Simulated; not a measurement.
# BH3 alone in a box

Aim: the energy and shape of free BH3, as the reference for adsorption energies. It sits in a large box of unequal sides, at the Γ point alone, without symmetry.

Computed with an electronic-structure code (DFT PBE, scalar-relativistic, plane waves, PAW, unless a step's input says otherwise).

## Step 1: The system as given

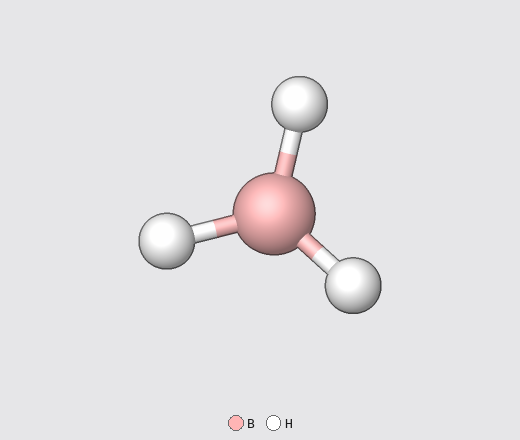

Start, viewed from a chosen angle; boron pink, hydrogen white.

As a file:

```xyz
4

B     6.7299    7.2404    7.3924
H     7.8748    7.2551    7.5814
H     6.1451    8.2538    7.6076
H     6.1252    6.2462    7.5838
```

## Step 2: Relaxation

input.yaml reads:

```yaml
crystal:
  lattice:
    - [14.0, 0.0, 0.0]
    - [0.0, 14.5, 0.0]
    - [0.0, 0.0, 15.0]
  atoms:
    - { symbol: B, position: [0.4807053459, 0.499336409, 0.492829552] }
    - { symbol: H, position: [0.562487352, 0.5003551428, 0.5054233961] }
    - { symbol: H, position: [0.4389370638, 0.5692273779, 0.507170448] }
    - { symbol: H, position: [0.437512648, 0.4307726221, 0.5055843281] }
  symmetry: { detect: false }
basis:
  ecutwfc: 420
kpoints:
  mp_grid: { grid: [1, 1, 1] }
hamiltonian:
  xc: pbe
scf:
  occupations: { method: gaussian, width: 0.005 }
output:
  forces: true
  eigenvalues: true
relax:
  adjacent_minimum: "off"
  f_tol: 0.01
  max_steps: 120
```

The run is started by

```console
> dft run input.yaml --threads 4 --pin off --max-ram 11264MiB --backend cpu --events-out ev --progress --plain --runs-dir out
```

Log, cut to the lines that bear on the results:

```text
Warning: RAYON_NUM_THREADS=4 ignored (pool sized by the plan → 4); use --threads N
[...]
Pseudopotentials: kind: paw
Pseudopotential: B, paw, valence charge 3, recommended cutoff 420 eV (normal), B.paw
Pseudopotential: H, paw, valence charge 1, recommended cutoff 420 eV (normal), H.paw
Functional definition: PBE
[...]
Crystal: 4 atoms, lattice volume = 3045.000 Å³
Basis set: ecut = 420 eV, 59533 PW (Γ), exchange–correlation on 192×200×216 points (8 copies of the dense FFT grid, shifted against one another)
Bands: 7, of which v1, the nominal top of the filled ones, is band 3 counted from 1 (2 counted from 0)
Symmetry: 1 space group operations
k-points: 1
[...]
SCF iter   1: F=—  HF=-202.273331 eV  |F-HF|=—  |Δ(HF+E_count)|=         —  Δρ=1.04e-3  dr2=4.78e-2  ethr=1.77e-3  ⟨swp⟩=7.0  Hψ=68  notcnv=0
[...]
relax step   1: F+E_penalty+E_count = -202.29004316 eV  Δ(F+E_penalty+E_count) = +0.000e0 eV  max|allowed force component| = 1.985e0 eV/Å  Δτ_max = 0.0000 Å  (7 SCF iters, dr2 threshold 2.50e-6 eV, accepted)
[...]
relax step   4: F+E_penalty+E_count = -202.54343159 eV  Δ(F+E_penalty+E_count) = -1.238e-3 eV  max|allowed force component| = 4.416e-3 eV/Å  Δτ_max = 0.0059 Å  (6 SCF iters, dr2 threshold 1.21e-6 eV, accepted)
[...]
relax step   5: F+E_penalty+E_count = -202.54343159 eV  Δ(F+E_penalty+E_count) = +8.782e-12 eV  max|allowed force component| = 4.417e-3 eV/Å  Δτ_max = 0.0000 Å  (2 SCF iters, accepted)
SCF converged after 2 iterations
Free energy (F): -202.543432 eV
[...]
E sigma→0 (E₀):  -202.543432 eV
Fermi energy:    -5.719419 eV
[...]
--- Forces (eV/Å), atoms counted from 1 ---
  atom   1  B      0.00056006     0.00094901     0.00015077
  atom   2  H      0.00353033    -0.00029893    -0.00009903
  atom   3  H     -0.00200387     0.00376638     0.00002231
  atom   4  H     -0.00208821    -0.00441747    -0.00009532
[...]
--- Band table (eV) ---
  k-point 0: bands = ["-12.5306", "-8.4179", "-8.4174", "-3.0215", "-0.2084", "0.4229", "0.5315"]
--- Relaxed structure (5 steps of the walk, 5 accepted, 0 SCFs on fresh bases) ---
  F+E_penalty+E_count = -202.54343159 eV   max|allowed force component| = 4.417e-3 eV/Å
  atoms:
    - { symbol: B, position: [0.4799119027453968, 0.49992065435127336, 0.5027512233028553] }
    - { symbol: H, position: [0.5654814613757863, 0.4996421097571572, 0.5020142405477875] }
    - { symbol: H, position: [0.4373887834788843, 0.5716072970573963, 0.5039955929880422] }
    - { symbol: H, position: [0.4368602620999325, 0.42852149063417294, 0.5022466673613147] }
```

It took 12 s on 4 threads of Arm Neoverse V1, shared host; peak memory 1.3 GiB.

```
step  energy from step 1 (eV)  largest force component (eV/Å)
   1                   0.0000                          1.9845
   2                  -0.2276                          0.6467
   3                  -0.2522                          0.1389
   4                  -0.2534                          0.0044
   5                  -0.2534                          0.0044
```

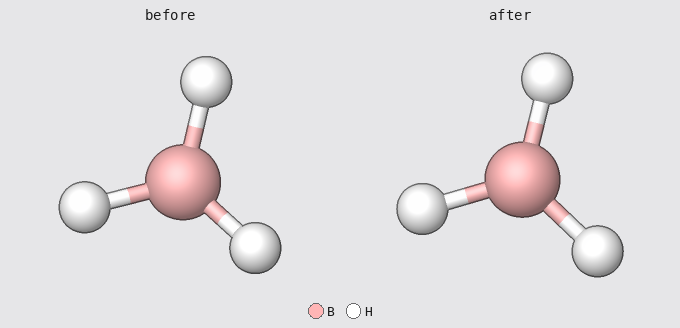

Before and after.

After: Bond lengths: B1–H2 1.198 Å, B1–H3 1.198 Å, B1–H4 1.198 Å. Angles: H2–B1–H3 120.0°, H2–B1–H4 120.0°, H3–B1–H4 120.0°.

## Step 3: Summary of results

| quantity | value |
| --- | --- |
| energy | -202.5434 eV |
| shortest bond | 1.198 Å |
| gap between highest filled and lowest empty level | 5.40 eV |

In words: The run has no spin polarisation, as suits a closed shell.
